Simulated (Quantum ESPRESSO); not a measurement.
# NaMgBr3 (invented, perovskite type): band edges, effective masses and transport, part 4 of 5

How do electrons and holes move in NaMgBr3 (invented, perovskite type)? Find the band edges, their curvature and the transport coefficients against doping.

Quantum ESPRESSO 7.5; DFT PBE, scalar-relativistic, plane waves, GBRV ultrasoft pseudopotentials.

So far, gap on the ground-state mesh (eV): step 2 (a first look on a coarse mesh) 2.64; step 3 (relaxing cell and atoms, occupations fixed, SCF threshold …) 2.74. The relaxed cell has a = 5.311 Å (conventional setting).

**5. Bands over the whole zone**

A mesh of 10×10×10 points at fixed density shows where the extrema lie and feeds the interpolation.

The input, nscf.in:

```
&control
  verbosity = 'high'
   calculation = 'nscf'
   prefix = 'x'
   outdir = './tmp'
   pseudo_dir = './pseudo'
/
&system
  nbnd = 31
   ibrav = 0
   nat = 5
   ntyp = 3
   ecutwfc = 45.0
   ecutrho = 270.0
   occupations = 'fixed'
/
&electrons
  diago_full_acc = .true.
  diago_thr_init = 1.0d-9
   conv_thr = 1.0d-12
   mixing_beta = 0.7
   electron_maxstep = 100
/
ATOMIC_SPECIES
 Na     22.9898  Na.upf
 Mg     24.3050  Mg.upf
 Br     79.9040  Br.upf
CELL_PARAMETERS angstrom
     5.311130899    0.000000000    0.000000000
     0.000000000    5.311130899    0.000000000
     0.000000000    0.000000000    5.311130899
ATOMIC_POSITIONS crystal
 Na     0.000000000   0.000000000   0.000000000
 Mg     0.500000000   0.500000000   0.500000000
 Br     0.500000000   0.500000000   0.000000000
 Br     0.500000000   0.000000000   0.500000000
 Br     0.000000000   0.500000000   0.500000000
K_POINTS automatic
 10 10 10 0 0 0
```

Launch:

```bash
$ OMP_NUM_THREADS=1 mpirun -n 4 pw.x -nk 4 -in nscf.in > nscf.out
```

The program printed:

```text
[banner, memory and clock lines left out]
Program PWSCF v.7.5

     Atomic positions and unit cell read from directory:
     ./tmp/x.save/

     Message from routine setup:
     using ibrav=0 with symmetry is DISCOURAGED, use correct ibrav instead

     G-vector sticks info

     bravais-lattice index     =            0
     lattice parameter (alat)  =      10.0366  a.u.
     unit-cell volume          =    1011.0150 (a.u.)^3
     number of atoms/cell      =            5
     number of atomic types    =            3
     number of electrons       =        40.00
     number of Kohn-Sham states=           31
     kinetic-energy cutoff     =      45.0000  Ry
     charge density cutoff     =     270.0000  Ry
     Exchange-correlation=  SLA  PW   PBX  PBC
                           (   1   4   3   4   0   0   0)

     celldm(1)=  10.036583  celldm(2)=   0.000000  celldm(3)=   0.000000
     celldm(4)=   0.000000  celldm(5)=   0.000000  celldm(6)=   0.000000

     crystal axes: (cart. coord. in units of alat)
               a(1) = (   1.000000   0.000000   0.000000 )
               a(2) = (   0.000000   1.000000   0.000000 )
               a(3) = (   0.000000   0.000000   1.000000 )

     reciprocal axes: (cart. coord. in units 2 pi/alat)
               b(1) = (  1.000000  0.000000  0.000000 )
               b(2) = (  0.000000  1.000000  0.000000 )
               b(3) = (  0.000000  0.000000  1.000000 )

     PseudoPot. # 1 for Na read from file:
     ./pseudo/Na.upf
     Pseudo is Ultrasoft, Zval =  9.0
     Using radial grid of  819 points,  5 beta functions with:
                l(1) =   0
                l(2) =   0
                l(3) =   1
                l(4) =   1
                l(5) =   2
     Q(r) pseudized with  8 coefficients,  rinner =    1.250   1.250   1.250
                                                       1.250   1.250

     PseudoPot. # 2 for Mg read from file:
     ./pseudo/Mg.upf
     Pseudo is Ultrasoft, Zval = 10.0
     Using radial grid of  821 points,  7 beta functions with:
                l(1) =   0
                l(2) =   0
                l(3) =   0
                l(4) =   1
                l(5) =   1
                l(6) =   2
                l(7) =   2
     Q(r) pseudized with  8 coefficients,  rinner =    1.200   1.200   1.200
                                                       1.200   1.200

     PseudoPot. # 3 for Br read from file:
     ./pseudo/Br.upf
     Pseudo is Ultrasoft + core correction, Zval =  7.0
     Using radial grid of  879 points,  6 beta functions with:
                l(1) =   0
                l(2) =   0
                l(3) =   1
                l(4) =   1
                l(5) =   2
                l(6) =   2
     Q(r) pseudized with  8 coefficients,  rinner =    1.100   1.100   1.100
                                                       1.100   1.100

     atomic species   valence    mass     pseudopotential
     Na                9.00    22.98980     Na( 1.00)
     Mg               10.00    24.30500     Mg( 1.00)
     Br                7.00    79.90400     Br( 1.00)

     48 Sym. Ops., with inversion, found

   Cartesian axes

     site n.     atom                  positions (alat units)
         1        Na     tau(   1) = (   0.0000000   0.0000000   0.0000000  )
         2        Mg     tau(   2) = (   0.5000000   0.5000000   0.5000000  )
         3        Br     tau(   3) = (   0.5000000   0.5000000   0.0000000  )
         4        Br     tau(   4) = (   0.5000000   0.0000000   0.5000000  )
         5        Br     tau(   5) = (   0.0000000   0.5000000   0.5000000  )

   Crystallographic axes

     site n.     atom                  positions (cryst. coord.)
         1        Na     tau(   1) = (  0.0000000  0.0000000  0.0000000  )
         2        Mg     tau(   2) = (  0.5000000  0.5000000  0.5000000  )
         3        Br     tau(   3) = (  0.5000000  0.5000000  0.0000000  )
         4        Br     tau(   4) = (  0.5000000  0.0000000  0.5000000  )
         5        Br     tau(   5) = (  0.0000000  0.5000000  0.5000000  )

     number of k points=    56
                       cart. coord. in units 2pi/alat
        k(    1) = (   0.0000000   0.0000000   0.0000000), wk =   0.0020000
        k(    2) = (   0.0000000   0.0000000   0.1000000), wk =   0.0120000
        k(    3) = (   0.0000000   0.0000000   0.2000000), wk =   0.0120000
        k(    4) = (   0.0000000   0.0000000   0.3000000), wk =   0.0120000
        k(    5) = (   0.0000000   0.0000000   0.4000000), wk =   0.0120000
        k(    6) = (   0.0000000   0.0000000  -0.5000000), wk =   0.0060000
        [...]

                       cryst. coord.
        k(    1) = (   0.0000000   0.0000000   0.0000000), wk =   0.0020000
        k(    2) = (   0.0000000   0.0000000   0.1000000), wk =   0.0120000
        k(    3) = (   0.0000000   0.0000000   0.2000000), wk =   0.0120000
        k(    4) = (   0.0000000   0.0000000   0.3000000), wk =   0.0120000
        k(    5) = (   0.0000000   0.0000000   0.4000000), wk =   0.0120000
        k(    6) = (   0.0000000   0.0000000  -0.5000000), wk =   0.0060000
        [...]

     Dense  grid:    75445 G-vectors     FFT dimensions: (  54,  54,  54)

     Smooth grid:    41347 G-vectors     FFT dimensions: (  45,  45,  45)

     Dynamical RAM for                 wfc:       2.44 MB

     Dynamical RAM for     wfc (w. buffer):       2.44 MB

     Dynamical RAM for           str. fact:       3.45 MB

     Dynamical RAM for           local pot:       0.00 MB

     Dynamical RAM for          nlocal pot:       6.76 MB

     Dynamical RAM for                qrad:       5.28 MB

     Dynamical RAM for          rho,v,vnew:       7.06 MB

     Dynamical RAM for           G-vectors:       4.63 MB

     Dynamical RAM for          h,s,v(r/c):       0.18 MB

     Dynamical RAM for          <psi|beta>:       0.04 MB

     Dynamical RAM for                 psi:       4.88 MB

     Dynamical RAM for                hpsi:       4.88 MB

     Dynamical RAM for                spsi:       4.88 MB

     Dynamical RAM for      wfcinit/wfcrot:       4.90 MB

     Dynamical RAM for           addusdens:      60.72 MB

     The potential is recalculated from file :
     ./tmp/x.save/charge-density

     Starting wfcs are   22 randomized atomic wfcs +    9 random wfcs

     Band Structure Calculation
     Davidson diagonalization with overlap

     Computing kpt #:     1  of    14 on this pool

     Computing kpt #:     2  of    14 on this pool

     Computing kpt #:     3  of    14 on this pool

     Computing kpt #:     4  of    14 on this pool

     Computing kpt #:     5  of    14 on this pool

     Computing kpt #:     6  of    14 on this pool

     Computing kpt #:     7  of    14 on this pool

     Computing kpt #:     8  of    14 on this pool

     Computing kpt #:     9  of    14 on this pool

     Computing kpt #:    10  of    14 on this pool

     Computing kpt #:    11  of    14 on this pool

     Computing kpt #:    12  of    14 on this pool

     Computing kpt #:    13  of    14 on this pool

     Computing kpt #:    14  of    14 on this pool

     ethr =  1.00E-09,  avg # of iterations = 38.7

     End of band structure calculation

          k = 0.0000 0.0000 0.0000 (  5137 PWs)   bands (ev):

   -73.1657 -49.7445 -39.9291 -39.9291 -39.9291 -21.6438 -21.6438 -21.6438
   -11.9337 -11.1797 -11.1797  -1.2288  -1.2288  -1.2288   1.0765   1.0765
     1.0765   1.3437   1.3437   1.3437   4.6162   5.0798   8.9198   8.9198
     8.9198   8.9254   8.9254  11.3746  11.3746  11.3746  13.5030

          k = 0.0000 0.0000 0.1000 (  5137 PWs)   bands (ev):

   -73.1657 -49.7445 -39.9291 -39.9291 -39.9291 -21.6438 -21.6438 -21.6438
   -11.9183 -11.1962 -11.1791  -1.2126  -1.2064  -1.2064   1.0503   1.0503
     1.0549   1.2028   1.3194   1.3194   4.8067   5.1920   8.8903   8.9552
     9.0137   9.0137   9.0544  11.2999  11.3000  11.3000  13.2416

          k = 0.0000 0.0000 0.2000 (  5177 PWs)   bands (ev):

   -73.1657 -49.7445 -39.9292 -39.9291 -39.9291 -21.6439 -21.6438 -21.6438
   -11.8742 -11.2432 -11.1776  -1.1615  -1.1440  -1.1440   0.8697   0.9570
     0.9570   0.9996   1.2792   1.2792   5.2722   5.5281   8.7291   9.0561
     9.2484   9.2484   9.4226  11.1958  11.1958  11.2333  12.3218

          k = 0.0000 0.0000 0.3000 (  5166 PWs)   bands (ev):

   -73.1657 -49.7445 -39.9292 -39.9291 -39.9291 -21.6440 -21.6438 -21.6438
   -11.8081 -11.3129 -11.1758  -1.0738  -1.0569  -1.0569   0.4911   0.8069
     0.8069   0.9337   1.2588   1.2588   5.8316   6.0692   8.3633   9.2020
     9.4889   9.4889   9.9695  11.1679  11.2700  11.2700  11.4571

     [... levels at further points cut ...]
          k =-0.5000-0.5000-0.5000 (  5232 PWs)   bands (ev):

   -73.1657 -49.7445 -39.9292 -39.9292 -39.9292 -21.6440 -21.6440 -21.6440
   -11.4066 -11.4066 -11.4066  -2.9126  -0.5158  -0.5158  -0.5158   0.7609
     0.7609   1.8720   1.8720   1.8720   5.7578   7.7250   7.7250   7.7250
    10.6645  10.6645  10.6645  11.5305  11.6847  11.6847  11.6847

     highest occupied, lowest unoccupied level (ev):     1.8720    4.6162

     XML data file, pseudopotentials, collected wavefunctions
```

Elapsed: 20 s, on 4 MPI ranks of Intel Xeon Platinum 8488C (Sapphire Rapids), shared host; peak memory 0.13 GiB; 79 s of CPU time.

This step gave:

* gap on the band mesh: 2.744 eV

**6. Bands along a path**

Eigenvalues along a path through the zone show the dispersion between the points of the mesh.

A path through the symmetry points, for the eye.

bands.in, as its differences from nscf.in of step 5:

```diff
@@ -2,3 +2,3 @@
   verbosity = 'high'
-   calculation = 'nscf'
+   calculation = 'bands'
    prefix = 'x'
@@ -37,3 +37,12 @@
  Br     0.000000000   0.500000000   0.500000000
-K_POINTS automatic
- 10 10 10 0 0 0
+K_POINTS crystal
+ 50
+   0.000000000  0.000000000  0.000000000 1
+   0.000000000  0.062500000  0.000000000 1
+   0.000000000  0.125000000  0.000000000 1
+   0.000000000  0.187500000  0.000000000 1
+   0.000000000  0.250000000  0.000000000 1
+   0.000000000  0.312500000  0.000000000 1
+   0.000000000  0.375000000  0.000000000 1
+   0.000000000  0.437500000  0.000000000 1
+      [... 42 more points cut here ...]
```

Launch:

```bash
$ OMP_NUM_THREADS=1 mpirun -n 4 pw.x -nk 4 -in bands.in > bands.out
```

The program printed:

```text
[banner, memory and clock lines left out]
Program PWSCF v.7.5

     Atomic positions and unit cell read from directory:
     ./tmp/x.save/

     Message from routine setup:
     using ibrav=0 with symmetry is DISCOURAGED, use correct ibrav instead

     G-vector sticks info

     bravais-lattice index     =            0
     lattice parameter (alat)  =      10.0366  a.u.
     unit-cell volume          =    1011.0150 (a.u.)^3
     number of atoms/cell      =            5
     number of atomic types    =            3
     number of electrons       =        40.00
     number of Kohn-Sham states=           31
     kinetic-energy cutoff     =      45.0000  Ry
     charge density cutoff     =     270.0000  Ry
     Exchange-correlation=  SLA  PW   PBX  PBC
                           (   1   4   3   4   0   0   0)

     celldm(1)=  10.036583  celldm(2)=   0.000000  celldm(3)=   0.000000
     celldm(4)=   0.000000  celldm(5)=   0.000000  celldm(6)=   0.000000

     crystal axes: (cart. coord. in units of alat)
               a(1) = (   1.000000   0.000000   0.000000 )
               a(2) = (   0.000000   1.000000   0.000000 )
               a(3) = (   0.000000   0.000000   1.000000 )

     reciprocal axes: (cart. coord. in units 2 pi/alat)
               b(1) = (  1.000000  0.000000  0.000000 )
               b(2) = (  0.000000  1.000000  0.000000 )
               b(3) = (  0.000000  0.000000  1.000000 )

     PseudoPot. # 1 for Na read from file:
     ./pseudo/Na.upf
     Pseudo is Ultrasoft, Zval =  9.0
     Using radial grid of  819 points,  5 beta functions with:
                l(1) =   0
                l(2) =   0
                l(3) =   1
                l(4) =   1
                l(5) =   2
     Q(r) pseudized with  8 coefficients,  rinner =    1.250   1.250   1.250
                                                       1.250   1.250

     PseudoPot. # 2 for Mg read from file:
     ./pseudo/Mg.upf
     Pseudo is Ultrasoft, Zval = 10.0
     Using radial grid of  821 points,  7 beta functions with:
                l(1) =   0
                l(2) =   0
                l(3) =   0
                l(4) =   1
                l(5) =   1
                l(6) =   2
                l(7) =   2
     Q(r) pseudized with  8 coefficients,  rinner =    1.200   1.200   1.200
                                                       1.200   1.200

     PseudoPot. # 3 for Br read from file:
     ./pseudo/Br.upf
     Pseudo is Ultrasoft + core correction, Zval =  7.0
     Using radial grid of  879 points,  6 beta functions with:
                l(1) =   0
                l(2) =   0
                l(3) =   1
                l(4) =   1
                l(5) =   2
                l(6) =   2
     Q(r) pseudized with  8 coefficients,  rinner =    1.100   1.100   1.100
                                                       1.100   1.100

     atomic species   valence    mass     pseudopotential
     Na                9.00    22.98980     Na( 1.00)
     Mg               10.00    24.30500     Mg( 1.00)
     Br                7.00    79.90400     Br( 1.00)

     48 Sym. Ops., with inversion, found

   Cartesian axes

     site n.     atom                  positions (alat units)
         1        Na     tau(   1) = (   0.0000000   0.0000000   0.0000000  )
         2        Mg     tau(   2) = (   0.5000000   0.5000000   0.5000000  )
         3        Br     tau(   3) = (   0.5000000   0.5000000   0.0000000  )
         4        Br     tau(   4) = (   0.5000000   0.0000000   0.5000000  )
         5        Br     tau(   5) = (   0.0000000   0.5000000   0.5000000  )

   Crystallographic axes

     site n.     atom                  positions (cryst. coord.)
         1        Na     tau(   1) = (  0.0000000  0.0000000  0.0000000  )
         2        Mg     tau(   2) = (  0.5000000  0.5000000  0.5000000  )
         3        Br     tau(   3) = (  0.5000000  0.5000000  0.0000000  )
         4        Br     tau(   4) = (  0.5000000  0.0000000  0.5000000  )
         5        Br     tau(   5) = (  0.0000000  0.5000000  0.5000000  )

     number of k points=    50
                       cart. coord. in units 2pi/alat
        k(    1) = (   0.0000000   0.0000000   0.0000000), wk =   0.0400000
        k(    2) = (   0.0000000   0.0625000   0.0000000), wk =   0.0400000
        k(    3) = (   0.0000000   0.1250000   0.0000000), wk =   0.0400000
        k(    4) = (   0.0000000   0.1875000   0.0000000), wk =   0.0400000
        k(    5) = (   0.0000000   0.2500000   0.0000000), wk =   0.0400000
        k(    6) = (   0.0000000   0.3125000   0.0000000), wk =   0.0400000
        [...]

                       cryst. coord.
        k(    1) = (   0.0000000   0.0000000   0.0000000), wk =   0.0400000
        k(    2) = (   0.0000000   0.0625000   0.0000000), wk =   0.0400000
        k(    3) = (   0.0000000   0.1250000   0.0000000), wk =   0.0400000
        k(    4) = (   0.0000000   0.1875000   0.0000000), wk =   0.0400000
        k(    5) = (   0.0000000   0.2500000   0.0000000), wk =   0.0400000
        k(    6) = (   0.0000000   0.3125000   0.0000000), wk =   0.0400000
        [...]

     Dense  grid:    75445 G-vectors     FFT dimensions: (  54,  54,  54)

     Smooth grid:    41347 G-vectors     FFT dimensions: (  45,  45,  45)

     Dynamical RAM for                 wfc:       2.44 MB

     Dynamical RAM for     wfc (w. buffer):       2.44 MB

     Dynamical RAM for           str. fact:       3.45 MB

     Dynamical RAM for           local pot:       0.00 MB

     Dynamical RAM for          nlocal pot:       6.76 MB

     Dynamical RAM for                qrad:       5.28 MB

     Dynamical RAM for          rho,v,vnew:       7.06 MB

     Dynamical RAM for           G-vectors:       4.63 MB

     Dynamical RAM for          h,s,v(r/c):       0.18 MB

     Dynamical RAM for          <psi|beta>:       0.04 MB

     Dynamical RAM for                 psi:       4.88 MB

     Dynamical RAM for                hpsi:       4.88 MB

     Dynamical RAM for                spsi:       4.88 MB

     Dynamical RAM for      wfcinit/wfcrot:       4.90 MB

     Dynamical RAM for           addusdens:      60.72 MB

     The potential is recalculated from file :
     ./tmp/x.save/charge-density

     Starting wfcs are   22 randomized atomic wfcs +    9 random wfcs

     Band Structure Calculation
     Davidson diagonalization with overlap

     Computing kpt #:     1  of    13 on this pool

     Computing kpt #:     2  of    13 on this pool

     Computing kpt #:     3  of    13 on this pool

     Computing kpt #:     4  of    13 on this pool

     Computing kpt #:     5  of    13 on this pool

     Computing kpt #:     6  of    13 on this pool

     Computing kpt #:     7  of    13 on this pool

     Computing kpt #:     8  of    13 on this pool

     Computing kpt #:     9  of    13 on this pool

     Computing kpt #:    10  of    13 on this pool

     Computing kpt #:    11  of    13 on this pool

     Computing kpt #:    12  of    13 on this pool

     Computing kpt #:    13  of    13 on this pool

     ethr =  1.00E-09,  avg # of iterations = 38.5

     End of band structure calculation

          k = 0.0000 0.0000 0.0000 (  5137 PWs)   bands (ev):

   -73.1657 -49.7445 -39.9291 -39.9291 -39.9291 -21.6438 -21.6438 -21.6438
   -11.9337 -11.1797 -11.1797  -1.2288  -1.2288  -1.2288   1.0765   1.0765
     1.0765   1.3437   1.3437   1.3437   4.6162   5.0798   8.9198   8.9198
     8.9198   8.9254   8.9254  11.3746  11.3746  11.3746  13.5030

          k = 0.0000 0.0625 0.0000 (  5137 PWs)   bands (ev):

   -73.1657 -49.7445 -39.9291 -39.9291 -39.9291 -21.6438 -21.6438 -21.6438
   -11.9277 -11.1862 -11.1795  -1.2225  -1.2200  -1.2200   1.0667   1.0667
     1.0678   1.2863   1.3334   1.3334   4.6933   5.1237   8.9130   8.9337
     8.9574   8.9574   8.9762  11.3414  11.3423  11.3423  13.3929

          k = 0.0000 0.1250 0.0000 (  5137 PWs)   bands (ev):

   -73.1657 -49.7445 -39.9291 -39.9291 -39.9291 -21.6438 -21.6438 -21.6438
   -11.9098 -11.2053 -11.1788  -1.2033  -1.1942  -1.1942   1.0340   1.0340
     1.0435   1.1313   1.3086   1.3086   4.9049   5.2550   8.8659   8.9748
     9.0631   9.0631   9.1256  11.2684  11.2684  11.2716  13.1188

          k = 0.0000 0.1875 0.0000 (  5177 PWs)   bands (ev):

   -73.1657 -49.7445 -39.9292 -39.9291 -39.9291 -21.6439 -21.6438 -21.6438
   -11.8811 -11.2359 -11.1778  -1.1700  -1.1536  -1.1536   0.9165   0.9727
     0.9727   1.0077   1.2833   1.2833   5.2058   5.4738   8.7597   9.0404
     9.2153   9.2153   9.3651  11.2030  11.2030  11.2318  12.4692

     [... levels at further points cut ...]
          k = 0.5000 0.5000 0.0000 (  5216 PWs)   bands (ev):

   -73.1657 -49.7445 -39.9292 -39.9292 -39.9292 -21.6440 -21.6440 -21.6438
   -11.4447 -11.4158 -11.4158  -1.9993  -0.6116  -0.6054   0.4851   0.4851
     0.6443   0.6443   0.7468   1.8593   7.1259   8.6588   8.6588   8.7649
     8.8233   9.1515   9.1515  11.0236  11.7459  11.7485  11.7485

     XML data file, pseudopotentials, collected wavefunctions
```

Run time: 18 s. Hardware: 4 MPI ranks; peak memory 0.12 GiB; 73 s of CPU time.

The electronic bands at the labelled points (eV, zero at the Fermi or highest occupied level of the dense run; v1 is the highest filled band, c1 the lowest empty one):

```tsv
point	v4	v3	v2	v1	c1	c2	c3	c4
Γ	-0.80	-0.53	-0.53	-0.53	2.74	3.21	7.05	7.05
X	-1.26	-1.01	-0.62	-0.62	4.99	5.04	5.57	7.54
M	-1.23	-1.23	-1.12	-0.01	5.25	6.79	6.79	6.89
Γ	-0.80	-0.53	-0.53	-0.53	2.74	3.21	7.05	7.05
R	-1.11	0.00	0.00	0.00	3.89	5.85	5.85	5.85
X	-1.26	-1.01	-0.62	-0.62	4.99	5.04	5.57	7.54
jump to R	-1.11	0.00	0.00	0.00	3.89	5.85	5.85	5.85
M	-1.23	-1.23	-1.12	-0.01	5.25	6.79	6.79	6.89
```

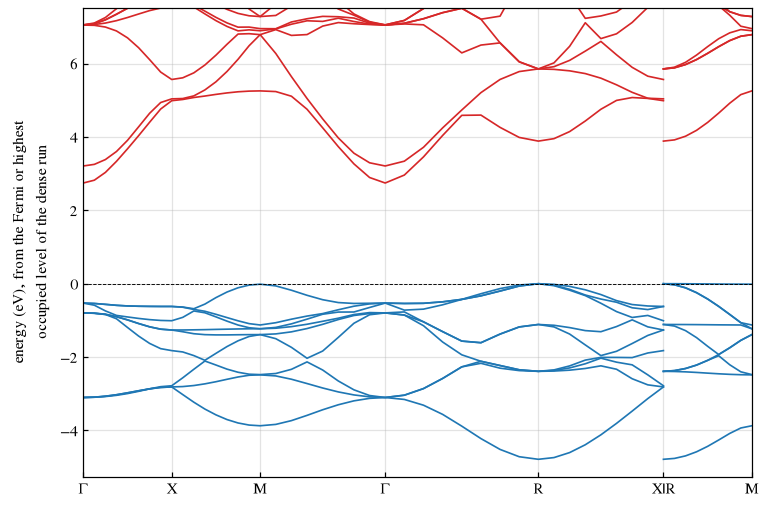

Electronic bands along the path; lines of filled and empty bands in two colours.

The path shows an indirect gap of 2.74 eV (valence top at R, conduction bottom at Γ). The least direct gap is 3.27 eV.

[end of part 4 of 5]

[Launcher and loader lines and one remark on files are left out of these logs.]

[Logs are printed without paths, hosts, clocks, repeated set-up lines and the standing remarks that a program may print on its own settings, such as how far it seeks lower states.]

[Hosts, paths, dates, database ids (printed as entryN), source tags and the programs' standing remarks are cut or masked in the printed files.]
